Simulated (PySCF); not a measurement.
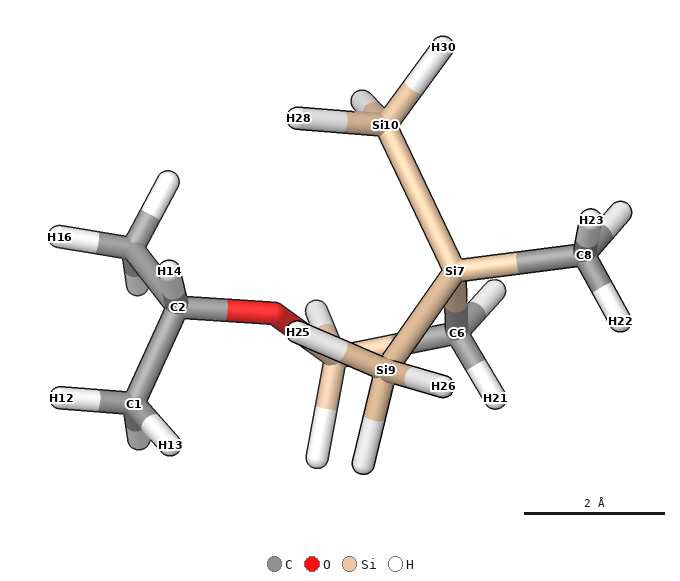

*The structure (stick view, seen at a tilt; atoms are numbered from 1 in the order of the input).*

Bond lengths as drawn: C–C 1.52 Å, C–H 1.09 to 1.10 Å, C–O 1.40 Å, C–Si 1.89 to 1.93 Å, H–Si 1.47 Å, O–Si 1.62 Å and Si–Si 2.33 Å.

## NMR shielding calculation, with input and output: C$_{5}$H$_{20}$OSi$_{4}$

System: C$_{5}$H$_{20}$OSi$_{4}$, SMILES CC(C)O[SiH2]C[Si](C)([SiH3])[SiH3].
Method: GIAO PBE0/6-31G* NMR shielding, non-relativistic, gas phase (PySCF 2.14.0).

The geometry comes from this level: GFN2-xTB. Figures and captions count atoms from 1; the log counts them from 0 in places.

The input
```
{"job": {"xc": "PBE0", "basis": "6-31G*", "kind": "nmr", "pop": false}, "charge": 0, "multiplicity": 1}
C      2.938312     1.042814    -0.727963
C      1.970853     0.890298     0.440022
C      2.696420     0.481356     1.716603
O      0.944974    -0.015252     0.130086
Si     0.985056    -1.600735    -0.222709
C     -0.861441    -1.908460    -0.486532
Si    -1.915509    -0.313552    -0.249532
C     -3.729468    -0.861307    -0.577376
Si    -1.295433     1.242406    -1.871222
Si    -1.719038     0.384784     1.966068
H      3.483235     0.114582    -0.881306
H      3.646348     1.842185    -0.527065
H      2.384646     1.277462    -1.633369
H      1.461384     1.849342     0.610063
H      3.242754    -0.444106     1.551758
H      3.394698     1.257880     2.016965
H      1.974232     0.324526     2.513723
H      1.790276    -1.880020    -1.420038
H      1.547794    -2.398385     0.875959
H     -1.198022    -2.685257     0.199479
H     -1.018556    -2.316956    -1.484326
H     -3.855289    -1.254751    -1.582313
H     -4.413340    -0.024572    -0.468560
H     -4.049102    -1.634384     0.115891
H     -0.672117     2.433591    -1.278890
H     -2.418693     1.758690    -2.667262
H     -0.330269     0.741529    -2.859302
H     -1.052032     1.689528     2.070225
H     -0.946532    -0.523534     2.824337
H     -3.004160     0.558862     2.659003
```

The first line tells a small driver script what to run in PySCF; the rest is the geometry in Å.

Run on 1 CPU thread, shared host.

Command:
```bash
OMP_NUM_THREADS=1 python <driver script> task.json out
```

Log
```
coarse grid: 25416 points
cycle   1  E = -1434.8908685550  dE =  5.153e-01  |g| = 7.784e-01  |ddm| = 4.546e+00
cycle   2  E = -1434.7573959285  dE =  1.335e-01  |g| = 1.116e+00  |ddm| = 1.711e+00
cycle   3  E = -1435.0217438835  dE = -2.643e-01  |g| = 1.557e-01  |ddm| = 1.152e+00
cycle   4  E = -1435.0265440407  dE = -4.800e-03  |g| = 4.026e-02  |ddm| = 1.596e-01
cycle   5  E = -1435.0269400189  dE = -3.960e-04  |g| = 9.477e-03  |ddm| = 5.094e-02
cycle   6  E = -1435.0269674442  dE = -2.743e-05  |g| = 2.524e-03  |ddm| = 1.609e-02
cycle   7  E = -1435.0269690952  dE = -1.651e-06  |g| = 4.787e-04  |ddm| = 2.761e-03
final grid: 222392 points
cycle   8  E = -1434.9090791080  dE = -3.676e-05  |g| = 1.075e-02  |ddm| = 3.323e-02
cycle   9  E = -1434.9090610457  dE =  1.806e-05  |g| = 1.424e-02  |ddm| = 2.102e-02
cycle  10  E = -1434.9091068501  dE = -4.580e-05  |g| = 1.625e-03  |ddm| = 1.218e-02
cycle  11  E = -1434.9091074264  dE = -5.763e-07  |g| = 1.634e-04  |ddm| = 1.715e-03
cycle  12  E = -1434.9091074316  dE = -5.176e-09  |g| = 7.515e-05  |ddm| = 2.876e-04
cycle  13  E = -1434.9091074331  dE = -1.527e-09  |g| = 2.107e-05  |ddm| = 1.101e-04
cycle  14  E = -1434.9091074332  dE = -1.160e-10  |g| = 4.911e-06  |ddm| = 2.565e-05
```

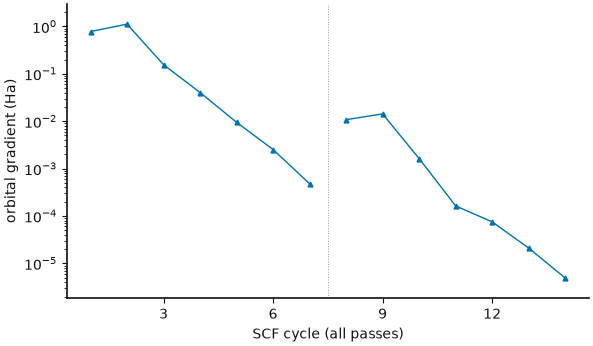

*Convergence of the self-consistent field: orbital gradient against the SCF cycle. The dotted line marks the change from a coarse to the final integration grid.*

The first 7 cycles use a coarse grid, the final grid takes over at cycle 8, and the field converges after 14 cycles in all.

```
converged SCF energy = -1434.9091074332

GIAO shielding tensors (ppm)
atom      isotropic    diamagn.    paramagn.     s11        s22        s33       span
  0 C      171.268     252.025     -80.757    155.857    165.458    192.489     36.633
  1 C      131.291     236.218    -104.927    103.050    119.853    170.970     67.921
  2 C      171.181     251.965     -80.784    155.921    165.208    192.414     36.492
  3 O      269.013     397.403    -128.391    207.100    271.829    328.109    121.010
  4 Si     429.523     885.542    -456.019    386.375    428.797    473.398     87.023
  5 C      193.871     251.687     -57.816    172.185    201.327    208.100     35.915
  6 Si     454.090     880.319    -426.229    427.435    462.952    471.884     44.449
  7 C      192.945     249.094     -56.149    189.868    191.206    197.761      7.893
  8 Si     488.556     884.306    -395.750    469.231    483.951    512.487     43.256
  9 Si     488.680     884.277    -395.597    468.927    484.402    512.710     43.783
 10 H       31.149      31.777      -0.628     28.153     30.170     35.125      6.972
 11 H       31.333      30.946       0.387     27.268     28.924     37.807     10.539
 12 H       30.871      32.196      -1.325     26.218     30.900     35.494      9.275
 13 H       27.823      32.914      -5.091     23.993     28.827     30.649      6.656
 14 H       31.152      31.699      -0.547     28.150     30.172     35.135      6.985
 15 H       31.323      30.878       0.445     27.264     28.909     37.795     10.530
 16 H       30.870      32.096      -1.226     26.253     30.849     35.507      9.254
 17 H       26.910      32.953      -6.043     22.816     25.939     31.976      9.160
 18 H       26.910      32.905      -5.995     22.809     25.942     31.979      9.171
 19 H       31.999      32.155      -0.156     27.485     29.482     39.029     11.544
 20 H       32.015      32.187      -0.172     27.477     29.506     39.061     11.584
 21 H       32.099      29.817       2.282     27.483     29.996     38.819     11.337
 22 H       32.142      29.450       2.692     27.497     29.679     39.251     11.754
 23 H       32.096      29.780       2.317     27.471     29.975     38.844     11.373
 24 H       28.662      32.776      -4.113     25.176     27.926     32.885      7.709
 25 H       28.751      30.818      -2.066     24.768     26.588     34.898     10.130
 26 H       28.656      32.669      -4.013     25.231     27.944     32.792      7.561
 27 H       28.662      32.712      -4.051     25.178     27.905     32.902      7.724
 28 H       28.661      32.613      -3.952     25.213     27.968     32.802      7.589
 29 H       28.748      30.753      -2.006     24.771     26.574     34.899     10.128
```

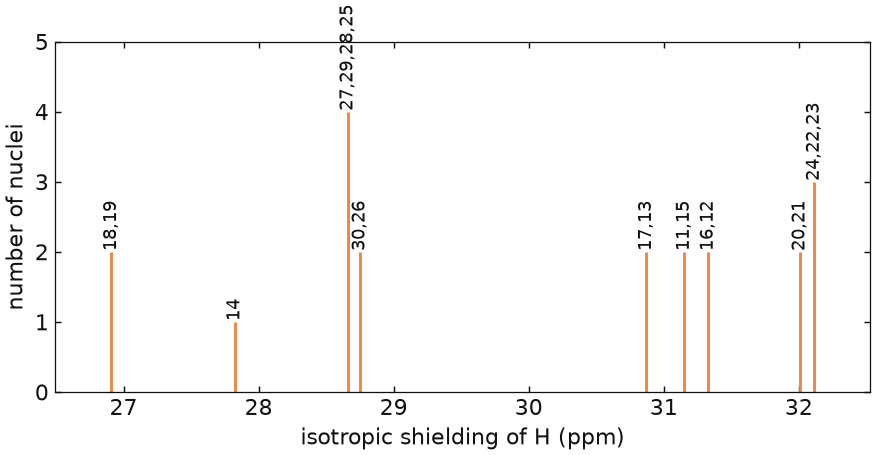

*Isotropic shieldings of the hydrogen nuclei in this fixed geometry, labelled by atom number; shielding grows to the right, so chemical shift grows to the left.*

The least shielded is H18 (26.9 ppm), the most shielded H23 (32.1 ppm).

Summary

```csv
quantity,value
outcome,converged
total energy,−1434.909107 hartree
HOMO,−7.54 eV
LUMO,−0.07 eV
dipole moment,1.22 D
"isotropic shielding, C",131.3 to 193.9 ppm
"isotropic shielding, O",269.0 ppm
"isotropic shielding, Si",429.5 to 488.7 ppm
"isotropic shielding, H",26.9 to 32.1 ppm
wall time,88 s
peak memory,1.1 GiB
```

Hardware: one thread of Intel Xeon Platinum 8259CL. The machine was shared with other jobs.
